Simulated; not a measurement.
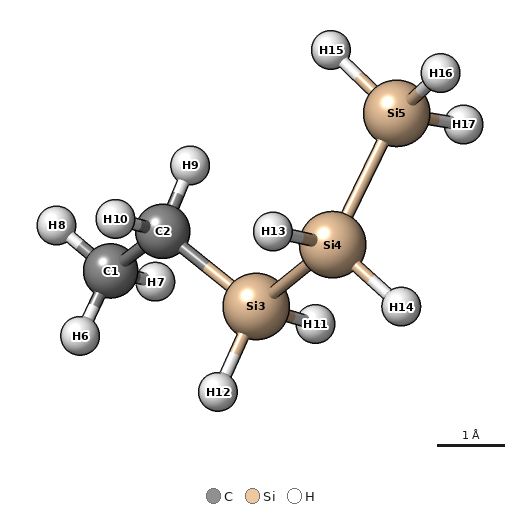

Fig. 1: The starting structure (ball-and-stick view, seen at a tilt; atoms are numbered from 1 in the order of the input). Bond lengths as drawn: C–C 1.56 Å, C–H 1.11 Å, C–Si 1.90 Å, H–Si 1.46 Å and Si–Si 2.25 to 2.26 Å.

**Molecular dynamics of C₂H₁₂Si₃ (part 1 of 4)**

System: C₂H₁₂Si₃.
Method: UKS PBE-D4/STO-3G.

It belongs to a series of runs on one base structure; here: dynamics from the start. Figures and captions count atoms from 1; the log counts them from 0 in places.

Input file:
```yaml
crystal:
  periodic: [false, false, false]
  atoms:
    - { symbol: C, position_ang: [2.696069, 0.850073, -0.632951] }
    - { symbol: C, position_ang: [1.187264, 0.880452, -0.253776] }
    - { symbol: Si, position_ang: [0.210408, -0.568412, -0.988253] }
    - { symbol: Si, position_ang: [-1.956695, -0.520939, -0.360632] }
    - { symbol: Si, position_ang: [-2.244034, -0.637076, 1.871059] }
    - { symbol: H, position_ang: [2.831558, 0.892501, -1.730682] }
    - { symbol: H, position_ang: [3.179623, -0.07593, -0.267069] }
    - { symbol: H, position_ang: [3.23442, 1.71111, -0.191188] }
    - { symbol: H, position_ang: [1.094173, 0.87381, 0.849552] }
    - { symbol: H, position_ang: [0.749251, 1.837079, -0.598522] }
    - { symbol: H, position_ang: [0.839174, -1.809789, -0.553842] }
    - { symbol: H, position_ang: [0.328553, -0.516541, -2.440462] }
    - { symbol: H, position_ang: [-2.577462, 0.700331, -0.857925] }
    - { symbol: H, position_ang: [-2.66884, -1.623792, -0.994151] }
    - { symbol: H, position_ang: [-1.520311, 0.427798, 2.550454] }
    - { symbol: H, position_ang: [-3.647841, -0.519376, 2.238477] }
    - { symbol: H, position_ang: [-1.75441, -1.9017, 2.399912] }
magnetization:
  spin_polarized: true
basis:
  gaussian: { orbitals: STO-3G }
hamiltonian:
  xc: pbe
  dispersion: d4
md:
  timestep: 0.5
  n_steps: 247
  ensemble: nvt_nose_hoover
  temperature: 1500.0
  initial_velocities: maxwell_boltzmann
  seed: 615794
  masses: [{ species: H, mass: 3.016 }]
```

Machine: 1 thread of Arm Neoverse N1, 16 GiB of memory available, shared host.

Command:
```bash
dft run input.yaml --threads 1 --pin off --max-ram 2048MiB --backend cpu --events-out ev --progress --plain --runs-dir out
```

Output:
```
Engine: dft, aarch64-unknown-linux-gnu
Functional definition: PBE
  parameter kappa = 0.804
  parameter beta = 0.06672455060314922
  exchange = pbe_x(kappa = kappa, mu = beta*pi^2/3)
  correlation = pbe_c(beta = beta)
660 factors; integrals over basis functions are off by at most 1.6e-5 eV
mean field evaluation 1: about -25585.6595 eV, gradient 1.7e1 eV
mean field evaluation 2: about -25585.6795 eV, gradient 1.6e1 eV
mean field evaluation 4: about -25587.5666 eV, gradient 6.3e-1 eV
mean field evaluation 8: about -25587.4431 eV, gradient 6.4e-3 eV
mean field -25587.44312405 eV, -940.3211910169 hartree, gradient 3.7e-5 eV, S^2 0.000000; 0 other end points of the search recorded, 0 dependent functions left out
the calculation of the forces begins
reference -25587.44315353 eV, -940.3211921001 hartree; 33, 33 occupied and 16, 16 virtual orbitals, 660 factors
md step     0: t =     0.00 fs  T =  1500.0 K  F+E_penalty+E_count = -25587.85083737 eV  E_kin = 2.908350 eV  conserved = -25584.94248740 eV  (23 SCF iters)
these checks for a lower state are left out or cut short: starts, cluster_reference, orbital_swaps, neighbouring_geometries, increment
660 factors; integrals over basis functions are off by at most 1.5e-5 eV
mean field evaluation 16: about -25587.4230 eV, gradient 1.1e-1 eV
mean field -25587.42316160 eV, -940.3204574104 hartree, gradient 2.3e-5 eV, S^2 0.000000; 0 other end points of the search recorded, 0 dependent functions left out
the calculation of the forces begins
reference -25587.42319099 eV, -940.3204584905 hartree; 33, 33 occupied and 16, 16 virtual orbitals, 660 factors
md step     1: t =     0.50 fs  T =  1490.0 K  F+E_penalty+E_count = -25587.83143166 eV  E_kin = 2.889054 eV  conserved = -25584.94237790 eV  (25 SCF iters, 3 dispersion substeps)
[... from here on the SCF iterations and repeated set-up lines of each step are left out, up to the last step ...]
md step     2: t =     1.00 fs  T =  1460.9 K  F+E_penalty+E_count = -25587.77456799 eV  E_kin = 2.832533 eV  conserved = -25584.94203622 eV  (25 SCF iters, 3 dispersion substeps)
md step     3: t =     1.50 fs  T =  1415.3 K  F+E_penalty+E_count = -25587.68565789 eV  E_kin = 2.744167 eV  conserved = -25584.94149772 eV  (24 SCF iters, 3 dispersion substeps)
md step     4: t =     2.00 fs  T =  1357.7 K  F+E_penalty+E_count = -25587.57318290 eV  E_kin = 2.632373 eV  conserved = -25584.94082942 eV  (24 SCF iters, 3 dispersion substeps)
md step     5: t =     2.50 fs  T =  1293.3 K  F+E_penalty+E_count = -25587.44763864 eV  E_kin = 2.507561 eV  conserved = -25584.94012058 eV  (24 SCF iters, 3 dispersion substeps)
md step     6: t =     3.00 fs  T =  1227.9 K  F+E_penalty+E_count = -25587.32012813 eV  E_kin = 2.380740 eV  conserved = -25584.93947178 eV  (25 SCF iters, 3 dispersion substeps)
md step     7: t =     3.50 fs  T =  1166.6 K  F+E_penalty+E_count = -25587.20081388 eV  E_kin = 2.261984 eV  conserved = -25584.93897175 eV  (20 SCF iters, 3 dispersion substeps)
md step     8: t =     4.00 fs  T =  1113.6 K  F+E_penalty+E_count = -25587.09753350 eV  E_kin = 2.159075 eV  conserved = -25584.93868152 eV  (20 SCF iters, 3 dispersion substeps)
md step     9: t =     4.50 fs  T =  1071.0 K  F+E_penalty+E_count = -25587.01484983 eV  E_kin = 2.076554 eV  conserved = -25584.93862262 eV  (21 SCF iters, 3 dispersion substeps)
md step    10: t =     5.00 fs  T =  1039.5 K  F+E_penalty+E_count = -25586.95371397 eV  E_kin = 2.015396 eV  conserved = -25584.93877542 eV  (21 SCF iters, 3 dispersion substeps)
md step    11: t =     5.50 fs  T =  1017.7 K  F+E_penalty+E_count = -25586.91175779 eV  E_kin = 1.973283 eV  conserved = -25584.93908903 eV  (21 SCF iters, 3 dispersion substeps)
md step    12: t =     6.00 fs  T =  1003.3 K  F+E_penalty+E_count = -25586.88407535 eV  E_kin = 1.945380 eV  conserved = -25584.93949566 eV  (21 SCF iters, 3 dispersion substeps)
md step    13: t =     6.50 fs  T =   993.0 K  F+E_penalty+E_count = -25586.86427337 eV  E_kin = 1.925364 eV  conserved = -25584.93992600 eV  (21 SCF iters, 3 dispersion substeps)
md step    14: t =     7.00 fs  T =   983.3 K  F+E_penalty+E_count = -25586.84556529 eV  E_kin = 1.906509 eV  conserved = -25584.94031849 eV  (21 SCF iters, 3 dispersion substeps)
md step    15: t =     7.50 fs  T =   971.0 K  F+E_penalty+E_count = -25586.82174929 eV  E_kin = 1.882663 eV  conserved = -25584.94062517 eV  (25 SCF iters, 3 dispersion substeps)
md step    16: t =     8.00 fs  T =   953.6 K  F+E_penalty+E_count = -25586.78797909 eV  E_kin = 1.849010 eV  conserved = -25584.94081276 eV  (26 SCF iters, 3 dispersion substeps)
md step    17: t =     8.50 fs  T =   929.7 K  F+E_penalty+E_count = -25586.74129903 eV  E_kin = 1.802612 eV  conserved = -25584.94086295 eV  (26 SCF iters, 3 dispersion substeps)
md step    18: t =     9.00 fs  T =   898.8 K  F+E_penalty+E_count = -25586.68093992 eV  E_kin = 1.742699 eV  conserved = -25584.94077273 eV  (26 SCF iters, 3 dispersion substeps)
md step    19: t =     9.50 fs  T =   861.7 K  F+E_penalty+E_count = -25586.60837293 eV  E_kin = 1.670729 eV  conserved = -25584.94055325 eV  (24 SCF iters, 3 dispersion substeps)
md step    20: t =    10.00 fs  T =   820.2 K  F+E_penalty+E_count = -25586.52711806 eV  E_kin = 1.590191 eV  conserved = -25584.94023157 eV  (21 SCF iters, 3 dispersion substeps)
md step    21: t =    10.50 fs  T =   776.8 K  F+E_penalty+E_count = -25586.44229336 eV  E_kin = 1.506157 eV  conserved = -25584.93985140 eV  (21 SCF iters, 3 dispersion substeps)
md step    22: t =    11.00 fs  T =   734.7 K  F+E_penalty+E_count = -25586.35991403 eV  E_kin = 1.424583 eV  conserved = -25584.93947015 eV  (21 SCF iters, 3 dispersion substeps)
md step    23: t =    11.50 fs  T =   697.0 K  F+E_penalty+E_count = -25586.28599715 eV  E_kin = 1.351425 eV  conserved = -25584.93914799 eV  (21 SCF iters, 3 dispersion substeps)
md step    24: t =    12.00 fs  T =   666.2 K  F+E_penalty+E_count = -25586.22560660 eV  E_kin = 1.291696 eV  conserved = -25584.93893889 eV  (21 SCF iters, 3 dispersion substeps)
md step    25: t =    12.50 fs  T =   644.0 K  F+E_penalty+E_count = -25586.18201170 eV  E_kin = 1.248632 eV  conserved = -25584.93887783 eV  (21 SCF iters, 3 dispersion substeps)
md step    26: t =    13.00 fs  T =   630.9 K  F+E_penalty+E_count = -25586.15615439 eV  E_kin = 1.223175 eV  conserved = -25584.93897058 eV  (21 SCF iters, 3 dispersion substeps)
md step    27: t =    13.50 fs  T =   626.1 K  F+E_penalty+E_count = -25586.14656525 eV  E_kin = 1.213887 eV  conserved = -25584.93919092 eV  (21 SCF iters, 3 dispersion substeps)
md step    28: t =    14.00 fs  T =   627.9 K  F+E_penalty+E_count = -25586.14976152 eV  E_kin = 1.217339 eV  conserved = -25584.93949045 eV  (21 SCF iters, 3 dispersion substeps)
md step    29: t =    14.50 fs  T =   633.8 K  F+E_penalty+E_count = -25586.16101976 eV  E_kin = 1.228878 eV  conserved = -25584.93980545 eV  (21 SCF iters, 3 dispersion substeps)
md step    30: t =    15.00 fs  T =   641.4 K  F+E_penalty+E_count = -25586.17535754 eV  E_kin = 1.243585 eV  conserved = -25584.94007456 eV  (21 SCF iters, 3 dispersion substeps)
md step    31: t =    15.50 fs  T =   648.4 K  F+E_penalty+E_count = -25586.18849704 eV  E_kin = 1.257232 eV  conserved = -25584.94024811 eV  (21 SCF iters, 3 dispersion substeps)
md step    32: t =    16.00 fs  T =   653.5 K  F+E_penalty+E_count = -25586.19763712 eV  E_kin = 1.267046 eV  conserved = -25584.94029906 eV  (21 SCF iters, 3 dispersion substeps)
md step    33: t =    16.50 fs  T =   656.1 K  F+E_penalty+E_count = -25586.20189265 eV  E_kin = 1.272141 eV  conserved = -25584.94022446 eV  (21 SCF iters, 3 dispersion substeps)
md step    34: t =    17.00 fs  T =   656.9 K  F+E_penalty+E_count = -25586.20234169 eV  E_kin = 1.273569 eV  conserved = -25584.94004849 eV  (21 SCF iters, 3 dispersion substeps)
md step    35: t =    17.50 fs  T =   657.1 K  F+E_penalty+E_count = -25586.20165686 eV  E_kin = 1.273958 eV  conserved = -25584.93981534 eV  (21 SCF iters, 3 dispersion substeps)
md step    36: t =    18.00 fs  T =   658.5 K  F+E_penalty+E_count = -25586.20339246 eV  E_kin = 1.276799 eV  conserved = -25584.93958796 eV  (21 SCF iters, 3 dispersion substeps)
md step    37: t =    18.50 fs  T =   663.0 K  F+E_penalty+E_count = -25586.21103526 eV  E_kin = 1.285522 eV  conserved = -25584.93942696 eV  (21 SCF iters, 3 dispersion substeps)
md step    38: t =    19.00 fs  T =   671.8 K  F+E_penalty+E_count = -25586.22705414 eV  E_kin = 1.302553 eV  conserved = -25584.93938016 eV  (20 SCF iters, 3 dispersion substeps)
md step    39: t =    19.50 fs  T =   685.2 K  F+E_penalty+E_count = -25586.25217113 eV  E_kin = 1.328601 eV  conserved = -25584.93946672 eV  (21 SCF iters, 3 dispersion substeps)
md step    40: t =    20.00 fs  T =   702.6 K  F+E_penalty+E_count = -25586.28506230 eV  E_kin = 1.362367 eV  conserved = -25584.93967090 eV  (21 SCF iters, 3 dispersion substeps)
md step    41: t =    20.50 fs  T =   722.4 K  F+E_penalty+E_count = -25586.32257062 eV  E_kin = 1.400741 eV  conserved = -25584.93995127 eV  (21 SCF iters, 3 dispersion substeps)
md step    42: t =    21.00 fs  T =   742.4 K  F+E_penalty+E_count = -25586.36034383 eV  E_kin = 1.439430 eV  conserved = -25584.94025053 eV  (23 SCF iters, 3 dispersion substeps)
md step    43: t =    21.50 fs  T =   760.1 K  F+E_penalty+E_count = -25586.39371342 eV  E_kin = 1.473824 eV  conserved = -25584.94051076 eV  (20 SCF iters, 3 dispersion substeps)
md step    44: t =    22.00 fs  T =   773.6 K  F+E_penalty+E_count = -25586.41858447 eV  E_kin = 1.499868 eV  conserved = -25584.94068712 eV  (21 SCF iters, 3 dispersion substeps)
md step    45: t =    22.50 fs  T =   781.3 K  F+E_penalty+E_count = -25586.43214911 eV  E_kin = 1.514773 eV  conserved = -25584.94075335 eV  (21 SCF iters, 3 dispersion substeps)
md step    46: t =    23.00 fs  T =   782.6 K  F+E_penalty+E_count = -25586.43332857 eV  E_kin = 1.517458 eV  conserved = -25584.94069967 eV  (20 SCF iters, 3 dispersion substeps)
md step    47: t =    23.50 fs  T =   778.1 K  F+E_penalty+E_count = -25586.42293911 eV  E_kin = 1.508723 eV  conserved = -25584.94053218 eV  (21 SCF iters, 3 dispersion substeps)
md step    48: t =    24.00 fs  T =   769.1 K  F+E_penalty+E_count = -25586.40361234 eV  E_kin = 1.491171 eV  conserved = -25584.94026831 eV  (21 SCF iters, 3 dispersion substeps)
md step    49: t =    24.50 fs  T =   757.6 K  F+E_penalty+E_count = -25586.37952674 eV  E_kin = 1.468948 eV  conserved = -25584.93993501 eV  (20 SCF iters, 3 dispersion substeps)
md step    50: t =    25.00 fs  T =   746.5 K  F+E_penalty+E_count = -25586.35598513 eV  E_kin = 1.447320 eV  conserved = -25584.93956605 eV  (21 SCF iters, 3 dispersion substeps)
md step    51: t =    25.50 fs  T =   738.6 K  F+E_penalty+E_count = -25586.33886598 eV  E_kin = 1.432126 eV  conserved = -25584.93920337 eV  (20 SCF iters, 3 dispersion substeps)
md step    52: t =    26.00 fs  T =   737.1 K  F+E_penalty+E_count = -25586.33395540 eV  E_kin = 1.429116 eV  conserved = -25584.93889313 eV  (20 SCF iters, 3 dispersion substeps)
md step    53: t =    26.50 fs  T =   744.3 K  F+E_penalty+E_count = -25586.34619762 eV  E_kin = 1.443202 eV  conserved = -25584.93868470 eV  (20 SCF iters, 3 dispersion substeps)
md step    54: t =    27.00 fs  T =   762.1 K  F+E_penalty+E_count = -25586.37891597 eV  E_kin = 1.477685 eV  conserved = -25584.93862196 eV  (21 SCF iters, 3 dispersion substeps)
md step    55: t =    27.50 fs  T =   790.9 K  F+E_penalty+E_count = -25586.43311849 eV  E_kin = 1.533567 eV  conserved = -25584.93873577 eV  (20 SCF iters, 3 dispersion substeps)
md step    56: t =    28.00 fs  T =   829.9 K  F+E_penalty+E_count = -25586.50702298 eV  E_kin = 1.609085 eV  conserved = -25584.93903361 eV  (21 SCF iters, 3 dispersion substeps)
md step    57: t =    28.50 fs  T =   876.6 K  F+E_penalty+E_count = -25586.59594786 eV  E_kin = 1.699601 eV  conserved = -25584.93949342 eV  (21 SCF iters, 3 dispersion substeps)
md step    58: t =    29.00 fs  T =   927.3 K  F+E_penalty+E_count = -25586.69266312 eV  E_kin = 1.797953 eV  conserved = -25584.94006335 eV  (20 SCF iters, 3 dispersion substeps)
md step    59: t =    29.50 fs  T =   977.5 K  F+E_penalty+E_count = -25586.78820368 eV  E_kin = 1.895257 eV  conserved = -25584.94066844 eV  (24 SCF iters, 3 dispersion substeps)
md step    60: t =    30.00 fs  T =  1022.3 K  F+E_penalty+E_count = -25586.87303779 eV  E_kin = 1.982059 eV  conserved = -25584.94122388 eV  (25 SCF iters, 3 dispersion substeps)
md step    61: t =    30.50 fs  T =  1057.1 K  F+E_penalty+E_count = -25586.93839078 eV  E_kin = 2.049645 eV  conserved = -25584.94165011 eV  (25 SCF iters, 3 dispersion substeps)
md step    62: t =    31.00 fs  T =  1078.6 K  F+E_penalty+E_count = -25586.97748941 eV  E_kin = 2.091272 eV  conserved = -25584.94188718 eV  (24 SCF iters, 3 dispersion substeps)
md step    63: t =    31.50 fs  T =  1084.7 K  F+E_penalty+E_count = -25586.98650934 eV  E_kin = 2.103109 eV  conserved = -25584.94190378 eV  (25 SCF iters, 3 dispersion substeps)
md step    64: t =    32.00 fs  T =  1075.2 K  F+E_penalty+E_count = -25586.96507327 eV  E_kin = 2.084737 eV  conserved = -25584.94170231 eV  (24 SCF iters, 3 dispersion substeps)
md step    65: t =    32.50 fs  T =  1051.7 K  F+E_penalty+E_count = -25586.91622235 eV  E_kin = 2.039120 eV  conserved = -25584.94131896 eV  (25 SCF iters, 3 dispersion substeps)
md step    66: t =    33.00 fs  T =  1017.1 K  F+E_penalty+E_count = -25586.84586300 eV  E_kin = 1.972070 eV  conserved = -25584.94081623 eV  (25 SCF iters, 3 dispersion substeps)
md step    67: t =    33.50 fs  T =   975.4 K  F+E_penalty+E_count = -25586.76178471 eV  E_kin = 1.891269 eV  conserved = -25584.94027616 eV  (25 SCF iters, 3 dispersion substeps)
md step    68: t =    34.00 fs  T =   931.0 K  F+E_penalty+E_count = -25586.67240445 eV  E_kin = 1.805042 eV  conserved = -25584.93977804 eV  (21 SCF iters, 3 dispersion substeps)
md step    69: t =    34.50 fs  T =   887.7 K  F+E_penalty+E_count = -25586.58550662 eV  E_kin = 1.721101 eV  conserved = -25584.93939094 eV  (20 SCF iters, 3 dispersion substeps)
md step    70: t =    35.00 fs  T =   848.7 K  F+E_penalty+E_count = -25586.50720660 eV  E_kin = 1.645533 eV  conserved = -25584.93914885 eV  (21 SCF iters, 3 dispersion substeps)
md step    71: t =    35.50 fs  T =   816.0 K  F+E_penalty+E_count = -25586.44138571 eV  E_kin = 1.582234 eV  conserved = -25584.93905293 eV  (21 SCF iters, 3 dispersion substeps)
md step    72: t =    36.00 fs  T =   790.6 K  F+E_penalty+E_count = -25586.38964553 eV  E_kin = 1.532852 eV  conserved = -25584.93907465 eV  (21 SCF iters, 3 dispersion substeps)
md step    73: t =    36.50 fs  T =   772.2 K  F+E_penalty+E_count = -25586.35171536 eV  E_kin = 1.497178 eV  conserved = -25584.93917102 eV  (21 SCF iters, 3 dispersion substeps)
md step    74: t =    37.00 fs  T =   760.1 K  F+E_penalty+E_count = -25586.32610733 eV  E_kin = 1.473790 eV  conserved = -25584.93929736 eV  (21 SCF iters, 3 dispersion substeps)
md step    75: t =    37.50 fs  T =   753.4 K  F+E_penalty+E_count = -25586.31080313 eV  E_kin = 1.460721 eV  conserved = -25584.93941958 eV  (21 SCF iters, 3 dispersion substeps)
md step    76: t =    38.00 fs  T =   750.9 K  F+E_penalty+E_count = -25586.30379907 eV  E_kin = 1.456000 eV  conserved = -25584.93951772 eV  (21 SCF iters, 3 dispersion substeps)
md step    77: t =    38.50 fs  T =   752.0 K  F+E_penalty+E_count = -25586.30344005 eV  E_kin = 1.457994 eV  conserved = -25584.93958376 eV  (21 SCF iters, 3 dispersion substeps)
md step    78: t =    39.00 fs  T =   755.9 K  F+E_penalty+E_count = -25586.30856065 eV  E_kin = 1.465544 eV  conserved = -25584.93962053 eV  (21 SCF iters, 3 dispersion substeps)
md step    79: t =    39.50 fs  T =   762.3 K  F+E_penalty+E_count = -25586.31848155 eV  E_kin = 1.477975 eV  conserved = -25584.93963251 eV  (21 SCF iters, 3 dispersion substeps)
md step    80: t =    40.00 fs  T =   771.1 K  F+E_penalty+E_count = -25586.33294144 eV  E_kin = 1.495030 eV  conserved = -25584.93962568 eV  (21 SCF iters, 3 dispersion substeps)
```

The PBE-D4/STO-3G dynamics run behind this (17 atoms in its input) took 37 min of wall time on one thread of Arm Neoverse N1. The machine was shared, so the time is rough. The program was a development build.
